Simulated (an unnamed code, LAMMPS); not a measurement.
# Relaxing amorphous Al2O3 at 3.05 g/cm^3 (90 atoms), part 3 of 4

How does amorphous Al2O3 at 3.05 g/cm^3 (90 atoms) relax, and what do bonds, charges and levels look like afterwards?

unnamed code; Kohn-Sham DFT, PBE, PAW (set soft_2), plane waves.

The cell: 36 Al and 54 O. The quench rate of 50 K/ps is many orders above laboratory rates. The starting topology of bonds comes from the classical model. Only the Γ point is sampled in the main run, in a cell whose shortest periodic width is 10 Å.

So far. Step 4 (Relaxation): The relaxation changed the energy by -18.5 meV/atom, and atoms moved by 0.10 Å r.m.s., 0.33 Å at most.

**6. Single point at the relaxed geometry**

One more single point at the end of the walk gives the fuller output and checks the residual forces.

input.yaml reads:

```yaml
crystal:
  lattice:
    - [9.9973, 0.0, 0.0]
    - [0.0, 9.9973, 0.0]
    - [0.0, 0.0, 9.9973]
  atoms:
    - { symbol: Al, position: [0.9421, 0.50092, 0.51976] }
    - { symbol: Al, position: [0.37286, 0.64736, 0.56104] }
    - { symbol: Al, position: [0.47528, 0.49293, 0.07353] }
    - { symbol: Al, position: [0.17003, 0.17759, 0.35059] }
    - { symbol: Al, position: [0.02856, 0.99919, 0.09418] }
    - { symbol: Al, position: [0.73408, 0.40006, 0.91203] }
    - { symbol: Al, position: [0.08692, 0.95202, 0.53485] }
    - { symbol: Al, position: [0.48545, 0.07879, 0.91661] }
    - { symbol: Al, position: [0.24925, 0.74383, 0.07442] }
    - { symbol: Al, position: [0.25711, 0.50482, 0.31481] }
    - { symbol: Al, position: [0.0787, 0.30316, 0.12591] }
    - { symbol: Al, position: [0.64526, 0.16219, 0.40328] }
    - { symbol: Al, position: [0.93305, 0.73605, 0.70578] }
    - { symbol: Al, position: [0.01988, 0.35755, 0.8046] }
    - { symbol: Al, position: [0.28677, 0.30367, 0.88552] }
    - { symbol: Al, position: [0.72332, 0.81271, 0.91053] }
    - { symbol: Al, position: [0.75758, 0.72076, 0.22725] }
    - { symbol: Al, position: [0.23373, 0.38129, 0.61056] }
    - { symbol: Al, position: [0.54291, 0.29157, 0.67653] }
    - { symbol: Al, position: [0.26444, 0.85629, 0.31693] }
    - { symbol: Al, position: [0.02645, 0.72575, 0.29068] }
    - { symbol: Al, position: [0.53339, 0.87906, 0.45334] }
    - { symbol: Al, position: [0.32883, 0.08859, 0.54758] }
    - { symbol: Al, position: [0.54575, 0.90783, 0.17623] }
    - { symbol: Al, position: [0.6127, 0.98343, 0.70381] }
    - { symbol: Al, position: [0.81319, 0.39288, 0.27951] }
    - { symbol: Al, position: [0.81251, 0.9152, 0.48676] }
    - { symbol: Al, position: [0.95446, 0.60956, 0.99075] }
    - { symbol: Al, position: [0.87489, 0.08983, 0.87806] }
    - { symbol: Al, position: [0.91712, 0.21546, 0.55586] }
    - { symbol: Al, position: [0.56324, 0.58342, 0.35677] }
    - { symbol: Al, position: [0.44556, 0.74566, 0.8638] }
    - { symbol: Al, position: [0.1998, 0.62806, 0.81618] }
    - { symbol: Al, position: [0.66174, 0.58525, 0.67617] }
    - { symbol: Al, position: [0.72446, 0.14864, 0.10233] }
    - { symbol: Al, position: [0.20527, 0.98283, 0.83908] }
    - { symbol: O, position: [0.37031, 0.3088, 0.71501] }
    - { symbol: O, position: [0.51062, 0.91266, 0.84732] }
    - { symbol: O, position: [0.03406, 0.11214, 0.46542] }
    - { symbol: O, position: [0.91116, 0.67259, 0.14789] }
    - { symbol: O, position: [0.856, 0.03316, 0.07249] }
    - { symbol: O, position: [0.92868, 0.38337, 0.15175] }
    - { symbol: O, position: [0.43744, 0.50627, 0.25801] }
    - { symbol: O, position: [0.09245, 0.67915, 0.69168] }
    - { symbol: O, position: [0.72443, 0.54669, 0.29947] }
    - { symbol: O, position: [0.76773, 0.2302, 0.951] }
    - { symbol: O, position: [0.5761, 0.14885, 0.77781] }
    - { symbol: O, position: [0.11053, 0.28853, 0.95092] }
    - { symbol: O, position: [0.64601, 0.47976, 0.03685] }
    - { symbol: O, position: [0.83187, 0.60812, 0.62097] }
    - { symbol: O, position: [0.58413, 0.00564, 0.33128] }
    - { symbol: O, position: [0.20882, 0.99968, 0.65838] }
    - { symbol: O, position: [0.11539, 0.83127, 0.41368] }
    - { symbol: O, position: [0.3776, 0.78722, 0.45514] }
    - { symbol: O, position: [0.4798, 0.00739, 0.57839] }
    - { symbol: O, position: [0.37303, 0.86557, 0.17029] }
    - { symbol: O, position: [0.9379, 0.88882, 0.61103] }
    - { symbol: O, position: [0.39293, 0.35569, 0.00867] }
    - { symbol: O, position: [0.13063, 0.62214, 0.98194] }
    - { symbol: O, position: [0.27849, 0.51432, 0.49594] }
    - { symbol: O, position: [0.18862, 0.34843, 0.26361] }
    - { symbol: O, position: [0.71158, 0.24051, 0.25409] }
    - { symbol: O, position: [0.19089, 0.44487, 0.78637] }
    - { symbol: O, position: [0.6511, 0.41932, 0.74714] }
    - { symbol: O, position: [0.85574, 0.82536, 0.34054] }
    - { symbol: O, position: [0.77777, 0.09381, 0.50811] }
    - { symbol: O, position: [0.36188, 0.65454, 0.73373] }
    - { symbol: O, position: [0.40384, 0.64693, 0.00881] }
    - { symbol: O, position: [0.25524, 0.24303, 0.50076] }
    - { symbol: O, position: [0.2782, 0.03061, 0.38149] }
    - { symbol: O, position: [0.01444, 0.57387, 0.38498] }
    - { symbol: O, position: [0.26449, 0.82447, 0.89922] }
    - { symbol: O, position: [0.54506, 0.58775, 0.53698] }
    - { symbol: O, position: [0.9266, 0.20393, 0.74142] }
    - { symbol: O, position: [0.90093, 0.46895, 0.88319] }
    - { symbol: O, position: [0.88249, 0.73591, 0.87901] }
    - { symbol: O, position: [0.85187, 0.35529, 0.45436] }
    - { symbol: O, position: [0.04045, 0.37765, 0.61258] }
    - { symbol: O, position: [0.31377, 0.11423, 0.89627] }
    - { symbol: O, position: [0.04503, 0.01191, 0.91145] }
    - { symbol: O, position: [0.76071, 0.96326, 0.81565] }
    - { symbol: O, position: [0.11197, 0.85781, 0.15513] }
    - { symbol: O, position: [0.56729, 0.06426, 0.07272] }
    - { symbol: O, position: [0.67288, 0.80891, 0.08322] }
    - { symbol: O, position: [0.55825, 0.27079, 0.50499] }
    - { symbol: O, position: [0.62123, 0.69407, 0.81261] }
    - { symbol: O, position: [0.59031, 0.75837, 0.31403] }
    - { symbol: O, position: [0.66767, 0.85537, 0.57349] }
    - { symbol: O, position: [0.21579, 0.66255, 0.24254] }
    - { symbol: O, position: [0.09082, 0.13516, 0.18952] }
kpoints:
  mp_grid: { grid: [1, 1, 1] }
hamiltonian:
  xc: pbe
scf:
  occupations: { method: fermi_dirac, width: 0.025 }
output:
  forces: true
  stress: true
  populations: true
  dos:
    method: { smearing: { sigma: 0.08 } }
    de: 0.05
    projected: { site_lists: { Al: [Al], O: [O] } }
  eigenvalues: true
  write_density: true
  write_potential: true
  volumetric_format: npy
```

Run with:

```sh
$ dft run input.yaml --threads 4 --pin off --max-ram 8192MiB --backend cpu --events-out ev --progress --plain --runs-dir out
```

Numbers of over 12 decimals in the logs are rounded to 6 here.

The log of the run:

```text
[...]
Crystal: 90 atoms, lattice volume = 999.190 Å³
Basis set: ecut = 420 eV, 19549 PW (Γ), exchange–correlation on 144×144×144 points (8 copies of the dense FFT grid, shifted against one another)
Bands: 306, of which v1, the nominal top of the filled ones, is band 216 counted from 1 (215 counted from 0)
Symmetry: 1 space group operations
[...]
k-points: 1
[...]
SCF iter   1: F=—  HF=-50116.497777 eV  |F-HF|=—  |Δ(HF+E_count)|=         —  Δρ=2.35e-3  dr2=7.24e-2  ethr=1.77e-3  ⟨swp⟩=6.0  Hψ=1362  notcnv=0  defer=39
[...]
SCF iter   9: F=-50116.500286 eV  HF=-50116.500286 eV  |F-HF|=1.33e-8  |Δ(HF+E_count)|=   2.72e-8  Δρ=1.29e-6  dr2=1.46e-8  ethr=2.31e-11  ⟨swp⟩=18.0  Hψ=2588  notcnv=0
SCF 1 converged in 9 iterations: F = -50116.500286 eV  dr2 = 1.46e-8
[...]
SCF converged after 9 iterations
Free energy (F): -50116.500286 eV
[...]
Internal energy: -50116.500286 eV  (E = F + TS)
E sigma→0 (E₀):  -50116.500286 eV
Fermi energy:    6.935422 eV
[...]
--- Forces (eV/Å), atoms counted from 1 ---
  atom   1  Al    -0.00702829    -0.00609674     0.00006930
  atom   2  Al     0.01185984     0.00440001    -0.00246407
  atom   3  Al     0.00132696    -0.00192934    -0.01198646
  atom   4  Al     0.00383870     0.00329384     0.00331058
  atom   5  Al    -0.01468072     0.00210552    -0.00319334
  atom   6  Al    -0.01577635    -0.00164644    -0.00378728
  atom   7  Al    -0.00729456    -0.00835000     0.00001590
  atom   8  Al     0.00315065     0.01073337    -0.00561971
  atom   9  Al    -0.00292507     0.00244052    -0.00626420
  atom  10  Al     0.00737794     0.00161628    -0.00045672
  atom  11  Al    -0.00606142     0.00688046     0.01326091
  atom  12  Al    -0.00068298     0.00432304    -0.00209525
  atom  13  Al    -0.00773675    -0.00537427     0.00746955
  atom  14  Al    -0.00363587    -0.00359717     0.00088650
[...]
atom  89  O     -0.00474585     0.00244992     0.00677816
  atom  90  O      0.00292597    -0.00822120    -0.00863876
  max |Σ_I F_I| component: 1.19e-4 eV/Å
--- Stress (GPa, compression-positive) ---
        3.100750       0.095039       0.727758
        0.095042      -0.895817      -0.376461
        0.727747      -0.376443      -2.623294
  P = ⅓ Tr σ = -0.1395 GPa (-1.395 kbar)
--- Band table (eV) ---
[...]
--- Löwdin populations: 90 sites ---
  site symbol       q [e]
     0     Al      1.6511
     1     Al      1.6147
     2     Al      1.6525
[...]
89      O      6.8510
  spilling = 0.008301 (of n_electrons = 432.000000)
```

Elapsed: 15 s, on 4 threads of Arm Neoverse V1, shared host; peak memory 1.2 GiB; 55 s of CPU time.

Numbers from this run:

| Quantity | Value |
| --- | --- |
| free energy | -50116.5003 eV |
| free energy per atom | -556.8500 eV/atom |
| SCF cycles | 9 |
| pressure | -0.1395 GPa |
| r.m.s. force component | 0.00709 eV/Å |
| longest force | 0.029 eV/Å |
| Fermi energy | 6.935 eV |
| gap (highest filled to lowest empty level) | 3.518 eV |
| spilling of the projection | 0.008301 |

Löwdin charges by element and coordination (they lack the spilled electrons, 0.040 e an atom on average):

| element | coordination | atoms | mean charge (e) | spread | least | most |
| --- | --- | --- | --- | --- | --- | --- |
| Al | all | 36 | 1.35 | 0.0276 | 1.28 | 1.39 |
| Al | 4 | 21 | 1.37 | 0.0145 | 1.35 | 1.39 |
| Al | 5 | 12 | 1.33 | 0.0165 | 1.30 | 1.37 |
| Al | 6 | 3 | 1.30 | 0.0143 | 1.28 | 1.31 |
| O | all | 54 | -0.834 | 0.0155 | -0.877 | -0.800 |
| O | 2 | 6 | -0.866 | 0.0075 | -0.877 | -0.854 |
| O | 3 | 42 | -0.833 | 0.0073 | -0.851 | -0.817 |
| O | 4 | 6 | -0.807 | 0.0039 | -0.813 | -0.800 |

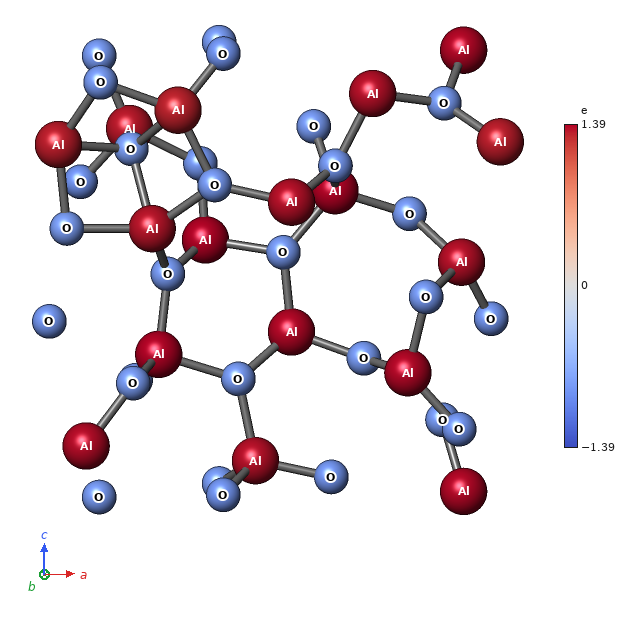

Atoms coloured by Löwdin charge. Drawn is a slice 4 Å thick, seen along the normal of the ac plane. Bonds to atoms that aren't drawn are left out.

States in the cell by windows of 1 eV, zero at the Fermi level; the larger projections on atomic orbitals stand beside the total:

| from (eV) | to (eV) | total | O p | Al p | Al s |
| --- | --- | --- | --- | --- | --- |
| -10 | -9 | 0.0 | 0.0 | 0.0 | 0.0 |
| -9 | -8 | 20.8 | 15.5 | 1.5 | 3.5 |
| -8 | -7 | 33.9 | 25.8 | 3.1 | 4.0 |
| -7 | -6 | 47.7 | 37.8 | 6.2 | 2.3 |
| -6 | -5 | 53.2 | 44.8 | 6.0 | 1.1 |
| -5 | -4 | 60.6 | 54.5 | 4.2 | 0.5 |
| -4 | -3 | 63.9 | 60.3 | 2.0 | 0.2 |
| -3 | -2 | 41.0 | 39.3 | 0.9 | 0.1 |
| -2 | -1 | 2.9 | 2.7 | 0.1 | 0.0 |
| -1 | 1 | 0.0 | 0.0 | 0.0 | 0.0 |
| 1 | 2 | 2.0 | 0.0 | 0.1 | 1.2 |
| 2 | 3 | 0.0 | 0.0 | 0.0 | 0.0 |
| 3 | 4 | 4.9 | 0.8 | 1.9 | 0.9 |
| 4 | 5 | 14.6 | 2.2 | 6.2 | 2.8 |

Between -21 and -10 eV lie 108 more states.

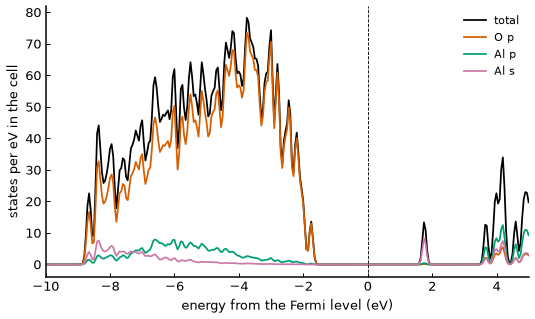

Total and projected density of states, with the broadening of the input.

The levels nearest the highest filled one (over half full), pooled over k-points and spins:

| level less the highest filled one (eV) | occupation |
| --- | --- |
| -0.474 | 2 |
| -0.443 | 2 |
| -0.401 | 2 |
| -0.317 | 2 |
| -0.235 | 2 |
| 0 | 2 |
| 3.52 | 0 |
| 5.43 | 0 |
| 5.71 | 0 |
| 5.78 | 0 |
| 5.91 | 0 |
| 5.94 | 0 |

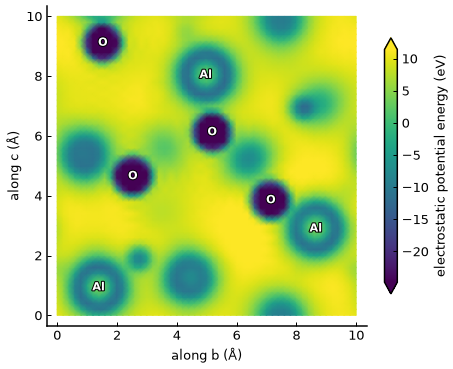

Electrostatic potential energy in the bc plane at fractional x = 0.026, with atoms of Al and O within 0.2 Å of it. With pseudopotentials it is smooth inside the atoms' cores, unlike the true potential. The map starts off the cell's origin, so that atoms lie inside it.

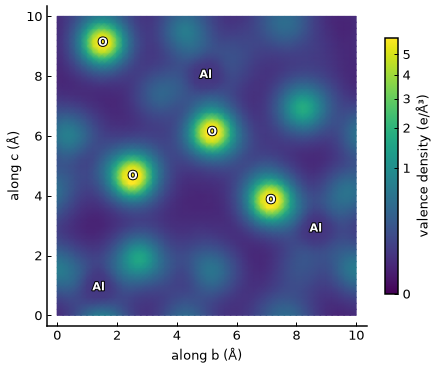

Valence density in the bc plane at fractional x = 0.026, with atoms of Al and O within 0.2 Å of it. It is the smooth field of the valence electrons, not physical close to the nuclei. The map starts off the cell's origin, so that atoms lie inside it. The colour scale is stretched toward low values.

Mean Löwdin charges: Al +1.35, O -0.83 e (they miss 0.83 % of the electrons, so they add up to more than the cell's charge). The largest share in the top eV of filled states is O p (97 % of the projected weight), and in the lowest eV of empty states Al s (64 % of the projected weight).

A closer look about O78, which has 4 bonded neighbours where the commonest count for O is 3: 8 atoms, nearest first, numbered in the order of the input, with positions taken from that point.

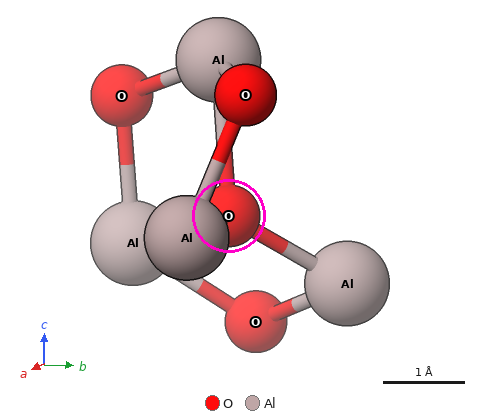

The atoms of the table, within 2.5 Å (arrows a, b, c point along x, y, z); some may hide others; the central atom is ringed.

| atom | x | y | z | distance (Å) | bonds | Löwdin charge (e) |
| --- | --- | --- | --- | --- | --- | --- |
| O78 | 0.00 | 0.00 | 0.00 | 0.00 | 4 | -0.81 |
| Al1 | -0.98 | 1.23 | -0.93 | 1.83 | 4 | 1.35 |
| Al18 | 1.93 | 0.04 | -0.02 | 1.93 | 5 | 1.34 |
| Al14 | -0.21 | -0.20 | 1.92 | 1.94 | 5 | 1.32 |
| Al30 | -1.23 | -1.62 | -0.57 | 2.11 | 5 | 1.34 |
| O63 | 1.50 | 0.67 | 1.74 | 2.39 | 4 | -0.80 |
| O74 | -1.14 | -1.74 | 1.29 | 2.44 | 3 | -0.82 |
| O77 | -1.89 | -0.22 | -1.58 | 2.47 | 3 | -0.84 |

The column of bonds counts only the pairs O-Al within 2.38 Å; other neighbours, such as metal atoms beside each other in a compound, aren't counted, and periodic images can show an atom twice.

**7. K-mesh 2×2×2**

A denser mesh tests the sampling of the Brillouin zone.

Edit input.yaml of step 6 so:

```diff
@@ -8,3 +8,3 @@
 kpoints:
-  mp_grid: { grid: [1, 1, 1] }
+  mp_grid: { grid: [2, 2, 2] }
 hamiltonian:
@@ -22,4 +22 @@
   eigenvalues: true
-  write_density: true
-  write_potential: true
-  volumetric_format: npy
```

The log of the run:

```text
[...]
Crystal: 90 atoms, lattice volume = 999.190 Å³
Basis set: ecut = 420 eV, 19549 PW (Γ), exchange–correlation on 144×144×144 points (8 copies of the dense FFT grid, shifted against one another)
Bands: 306, of which v1, the nominal top of the filled ones, is band 216 counted from 1 (215 counted from 0)
Symmetry: 1 space group operations
[...]
k-points: 8
[...]
SCF iter   1: F=—  HF=-50116.702638 eV  |F-HF|=—  |Δ(HF+E_count)|=         —  Δρ=2.28e-3  dr2=6.80e-2  ethr=1.77e-3  ⟨swp⟩=6.0  Hψ=10913  notcnv=0  defer=319
[...]
SCF iter   8: F=—  HF=-50116.704527 eV  |F-HF|=—  |Δ(HF+E_count)|=   1.02e-6  Δρ=6.84e-6  dr2=3.59e-7  ethr=1.68e-10  ⟨swp⟩=2.0  Hψ=3507  notcnv=0  defer=668
SCF iter   9: F=-50116.704527 eV  HF=-50116.704527 eV  |F-HF|=1.22e-8  |Δ(HF+E_count)|=   2.48e-8  Δρ=1.30e-6  dr2=1.48e-8  ethr=2.31e-11  ⟨swp⟩=13.2  Hψ=15082  notcnv=0
SCF 1 converged in 9 iterations: F = -50116.704527 eV  dr2 = 1.48e-8
[...]
SCF converged after 9 iterations
Free energy (F): -50116.704527 eV
[...]
Internal energy: -50116.704527 eV  (E = F + TS)
E sigma→0 (E₀):  -50116.704527 eV
Fermi energy:    6.955948 eV
[...]
Σ components = -50116.704527   (vs F -50116.704527, Δ=0.00e0)
--- Forces (eV/Å), atoms counted from 1 ---
  atom   1  Al    -0.00889166    -0.01190043     0.01078258
  atom   2  Al     0.00766715     0.00231339    -0.00073484
  atom   3  Al     0.00075314    -0.00191718    -0.00444007
  atom   4  Al     0.00085524     0.01082966    -0.00181332
[...]
atom  90  O      0.00979078    -0.01668777    -0.00765805
  max |Σ_I F_I| component: 1.15e-4 eV/Å
--- Stress (GPa, compression-positive) ---
        3.126132       0.079089       0.719900
        0.079092      -0.877319      -0.366077
        0.719889      -0.366058      -2.563287
  P = ⅓ Tr σ = -0.1048 GPa (-1.048 kbar)
--- Band table (eV; the first three rows and the last of 8) ---
[...]
--- Löwdin populations: 90 sites ---
  site symbol       q [e]
     0     Al      1.6535
     1     Al      1.6158
     2     Al      1.6527
[...]
89      O      6.8502
  spilling = 0.008287 (of n_electrons = 432.000000)
```

Wall time 2.1 min (4 threads); peak memory 6 GiB; 8.3 min of CPU time.

Geometry and reference: those of the single point at the relaxed geometry.

Forces differ from those of the single point at the relaxed geometry by 6.7 meV/Å r.m.s.; the energy by -2.3 meV/atom and the pressure by +0.035 GPa. It took 2.1 min and 9 cycles; the reference's time can't be set against it, since the two runs asked for unlike analyses.

(Part 3 of 4 ends here.)

[Logs are printed without paths, hosts, clocks, repeated set-up lines and the standing remarks that a program may print on its own settings, such as how far it seeks lower states.]

[Hosts, paths, dates, database ids (printed as entryN), source tags and the programs' standing remarks are cut or masked in the printed files.]
